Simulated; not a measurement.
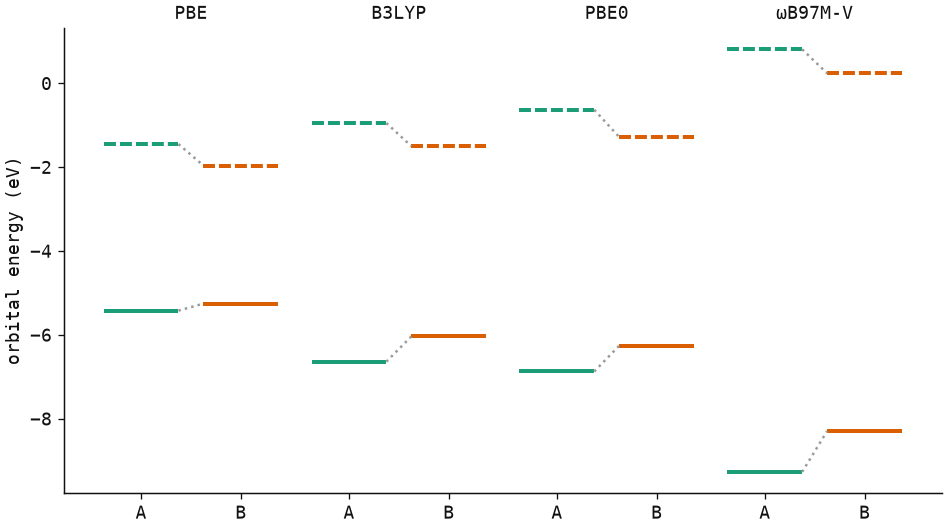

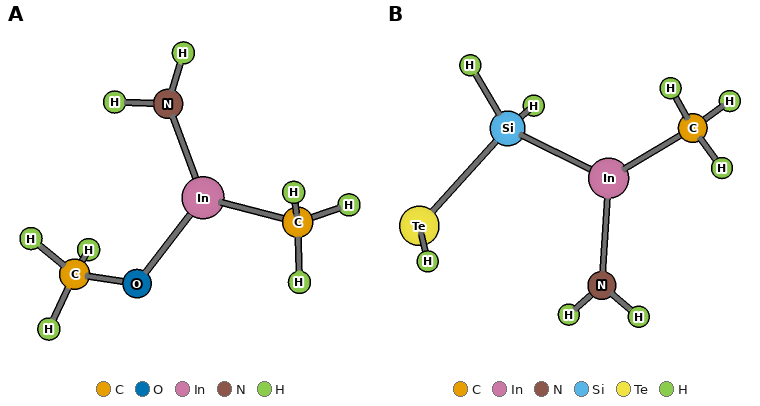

One change: A, C₂H₈InNO (SMILES C[O][In]([CH3])[NH2]), becomes B, CH₈InNSiTe (SMILES [CH3][In]([NH2])[SiH2][TeH]). CH₃O (bound through O) on In is replaced by SiH₃Te (bound through Si). HOMO (solid) and LUMO (dashed) computed in def2-TZVPP at PBE0-D4/def2-TZVP geometries, both minima by their frequencies, gas phase. Empty levels above zero depend strongly on the basis.

What does the change do to HOMO and LUMO?

Answer. PBE: the HOMO rises by 0.17 eV, the LUMO falls by 0.51 eV, and the separation goes from 3.97 to 3.29 eV. B3LYP: the HOMO rises by 0.60 eV, the LUMO falls by 0.55 eV, and the separation goes from 5.69 to 4.54 eV. PBE0: the HOMO rises by 0.62 eV, the LUMO falls by 0.65 eV, and the separation goes from 6.24 to 4.98 eV. ωB97M-V: the HOMO rises by 0.97 eV, the LUMO falls by 0.57 eV, and the separation goes from 10.08 to 8.53 eV.

Do the functionals agree on the effect?

Answer. They agree on the direction for both levels; the HOMO shift lies between 0.17 and 0.97 eV and the LUMO shift between −0.65 and −0.51 eV, while the separations themselves differ by up to 6.1 eV between functionals.

Caveats: core potentials past krypton; spin-orbit coupling is left out, and with In and Te it can shift these values; one conformer of each flexible molecule.
